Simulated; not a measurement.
# Ga2SbP: vibrations against volume

The task, for Ga2SbP: relax the cell, relax to small forces and stress and derive Grüneisen parameters.

Computed with an electronic-structure code (DFT PBE, scalar-relativistic, plane waves, PAW, unless a step's input says otherwise).

### Step 1. The structure to begin with

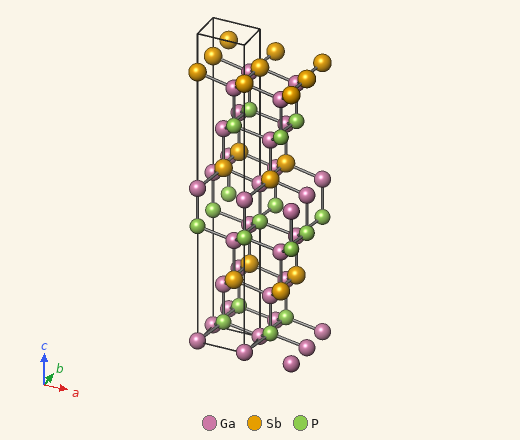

Start, viewed slightly off an axis; gallium pink, antimony amber, phosphorus green. 2×2×1 cells are drawn. The cell drawn here is the conventional one.

As a file:

```xyz
4
Lattice="2.0320 1.1732 6.6357 -2.0320 1.1732 6.6357 0.0000 -2.3464 6.6357" Properties=species:S:1:pos:R:3 pbc="T T T"
Ga    0.0000    0.0000    0.0487
Ga    0.0000    0.0000    9.9040
Sb    0.0000    0.0000   17.4201
P     0.0000    0.0000    7.4648
```

This is a trial structure built by rule; it need not be a known or stable form of this composition.

### Step 2. Quick check of gap, pressure and forces

The input, input.yaml:

```yaml
crystal:
  lattice:
    - [2.0320067806, 1.1731796618, 6.6357249533]
    - [-2.0320067806, 1.1731796618, 6.6357249533]
    - [0.0, -2.3463593235, 6.6357249533]
  atoms:
    - { symbol: Ga, position: [0.0024443, 0.0024443, 0.0024443] }
    - { symbol: Ga, position: [0.49750896, 0.49750896, 0.49750896] }
    - { symbol: Sb, position: [0.87506653, 0.87506653, 0.87506653] }
    - { symbol: P, position: [0.37498022, 0.37498022, 0.37498022] }
basis:
  ecutwfc: 420
kpoints:
  mp_grid: { grid: [6, 6, 6] }
hamiltonian:
  xc: pbe
scf:
  occupations: { method: gaussian, width: 0.1 }
output:
  forces: true
  stress: true
  eigenvalues: true
```

Command:

```bash
> dft run input.yaml --threads 2 --pin off --max-ram 6144MiB --backend cpu --events-out ev --progress --plain --runs-dir out
```

Log (excerpt; [...] marks lines left out):

```text
Warning: RAYON_NUM_THREADS=2 ignored (pool sized by the plan → 2); use --threads N
[...]
Pseudopotentials: kind: paw
Pseudopotential: Ga, paw, valence charge 13, recommended cutoff 420 eV (normal), Ga.paw
Pseudopotential: Sb, paw, valence charge 15, recommended cutoff 420 eV (normal), Sb.paw
Pseudopotential: P, paw, valence charge 5, recommended cutoff 420 eV (normal), P.paw
Functional definition: PBE
[...]
Crystal: 4 atoms, lattice volume = 94.914 Å³
Basis set: ecut = 420 eV, 1853 PW (Γ), FFT grids on a1−a3, a2−a3, a3, exchange–correlation on 60×60×96 points (8 copies of the dense FFT grid, shifted against one another)
Bands: 28, of which v1, the nominal top of the filled ones, is band 23 counted from 1 (22 counted from 0)
[...]
SCF converged after 8 iterations
Free energy (F): -14806.827791 eV
[...]
E sigma→0 (E₀):  -14806.827549 eV
Entropy (-TS):   -0.000483 eV (-0.121 meV/atom)
Fermi energy:    8.105017 eV
[...]
--- Forces (eV/Å), atoms counted from 1 ---
  atom   1  Ga     0.00000000     0.00000000     1.16527205
  atom   2  Ga     0.00000000    -0.00000000    -1.33747381
  atom   3  Sb     0.00000000    -0.00000000    -0.00379023
  atom   4  P      0.00000000     0.00000000     0.17599698
[...]
--- Stress (GPa, compression-positive) ---
        5.088889       0.000000       0.000000
        0.000000       5.088889      -0.000000
        0.000000      -0.000000       4.359035
  P = ⅓ Tr σ = 4.8456 GPa (48.456 kbar)
--- Band table (eV; the first three rows and the last of 32) ---
[... band rows left out ...]
[...]
```

It took 5.1 s on 2 threads of Intel Xeon Platinum 8175M at 2.50GHz (Skylake/Cascade Lake), shared host; peak memory 0.43 GiB.

From the probe: pressure 4.8 GPa, largest force 1.34 eV/Å, gap on this mesh 0.14 eV. With stress or forces this large, a rough relaxation on a coarse mesh goes ahead of the careful one.

(Continued in part 2 of 4.)
